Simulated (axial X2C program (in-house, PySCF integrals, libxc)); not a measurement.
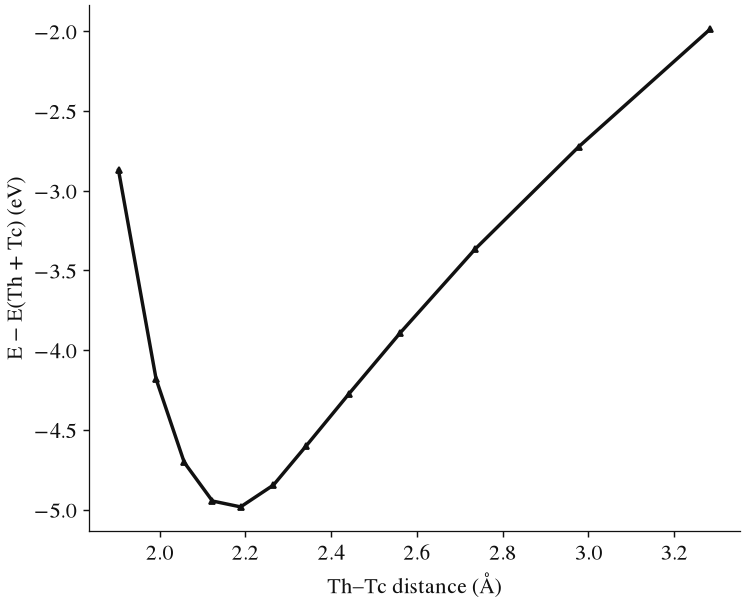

Fig. 1: Energy at 12 bond lengths, for one set of occupations held fixed; the line joins the points. The lowest point is at 2.19 Å; the points are too few or too rough near it for spectroscopic constants. The lowest point lies 4.98 eV below Th + Tc.

## Relativistic diatomic calculation for ThTc

- system: ThTc, single determinant with M_S = 1/2 and |Λ| = 2.
- method: PBE0, spin-free X2C-1e, Th dyall-v2z, Tc dyall-v2z (cores contracted) (axial X2C program (in-house, PySCF integrals, libxc))

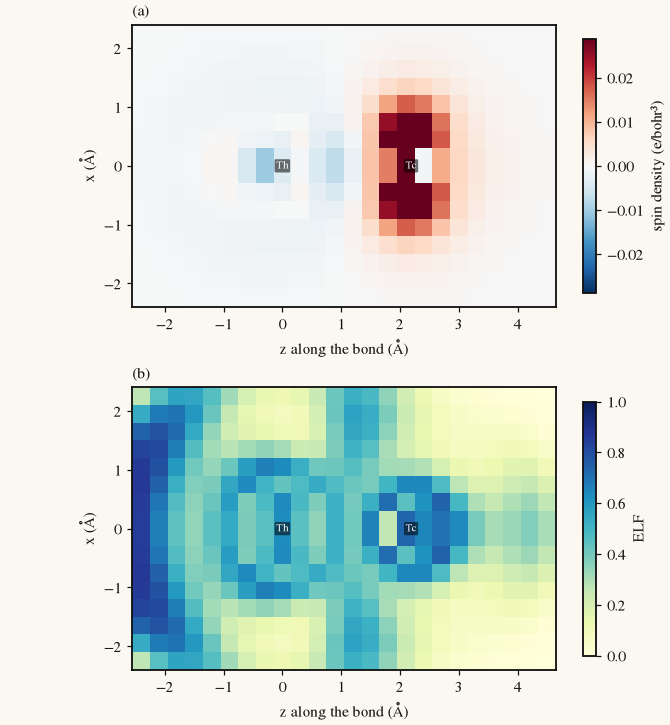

Fig. 2: (a) spin density; (b) electron localisation function, in a plane that holds the axis, at 2.19 Å, on points 0.3 Å apart (one half computed, the other mirrored); the structure near the nuclei is finer than these points.

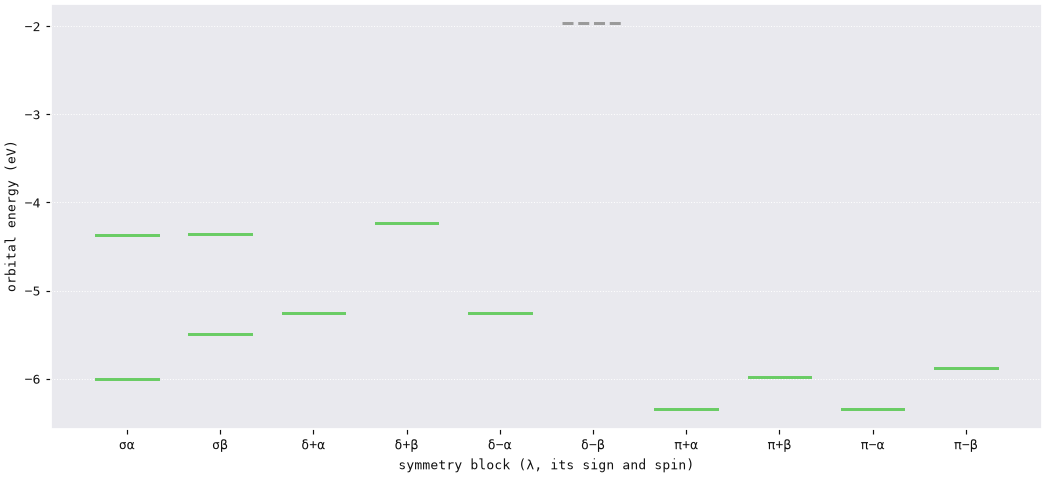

Fig. 3: Orbital energies near the frontier at 2.19 Å, filled (solid) and empty (dashed); a label such as π−α means λ = −1 and α spin. The highest filled orbital (δ+β; 68 % Tc d, 23 % Th d) lies at −4.23 eV, the lowest empty one (δ−β; 55 % Th d, 41 % Tc d) at −1.96 eV.

These pictures come from the run below.

### The input
```
{"zs": [90, 43], "q": 0, "bas": ["dyall-v2z", "dyall-v2z"], "levels": ["PBE0", "HF", "TPSSh", "r2SCAN0"], "cc": false, "r0": 3.03}
```

The line is the task of a batch: nuclear charges, charge, bases, the levels to run, a first guess of the distance and further settings. This report covers PBE0 without spin-orbit coupling. The log is that of the reference distance 2.189 Å.

The run was one of a batch that the task file lists, launched with:
```bash
python <driver script> task.json out
```

### The program's output
```
spin-free X2C-1e  PBE0
basis functions 265  fitting functions 1470  grid points 5797
iter        total energy     max residual
   1     -30741.055618778     3.58e+00
   2     -30741.128118310     1.10e-03
   3     -30741.127988988     1.77e-03
   4     -30741.128085721     1.94e-03
   5     -30741.128175760     4.58e-04
   6     -30741.128179546     8.45e-05
   7     -30741.128179896     1.69e-05
   8     -30741.128179944     1.33e-05
   9     -30741.128179994     1.22e-05
  10     -30741.128180032     7.60e-06
  11     -30741.128180041     2.80e-06
  12     -30741.128180043     1.13e-06
  13     -30741.128180044     7.04e-07
converged
one-electron -43718.11814706  Coulomb 12637.03750582  exact exchange -146.58908988  xc functional -449.00701277  nuclear repulsion 935.54856385
```

### The points of the curve

```csv
R (Å),E (hartree),"dipole (D; origin at the first atom, positive when the second is positive)",highest filled (eV),lowest empty (eV)
1.904,−30741.050621,0.40,−3.96,−2.91
1.992,−30741.098733,0.34,−4.06,−2.54
2.058,−30741.117945,0.21,−4.16,−2.31
2.123,−30741.126821,0.02,−4.26,−2.11
2.189,−30741.128180,−0.19,−4.23,−1.96
2.266,−30741.123145,−0.49,−3.94,−1.92
2.342,−30741.114086,−0.99,−3.64,−1.96
2.441,−30741.102233,−1.41,−3.53,−1.93
2.561,−30741.088083,−1.63,−3.54,−1.91
2.736,−30741.068727,−1.81,−3.61,−1.91
2.977,−30741.045229,−1.86,−3.70,−1.95
3.284,−30741.018125,−1.61,−3.79,−2.00
```

### Summary

| quantity | value |
| --- | --- |
| outcome | converged |
| largest ⟨S²⟩ along the curve | 4.09 |
| hardware | 1 thread of Arm Neoverse N1, 98 GiB of memory available, shared host |
| wall time | 49 s |
| peak memory | 0.72 GiB |

### Remarks

⟨S²⟩ reaches 4.09 where a pure state of this multiplicity has 0.75, so the determinant is spin-contaminated. Limits: curve is not smooth near the minimum.
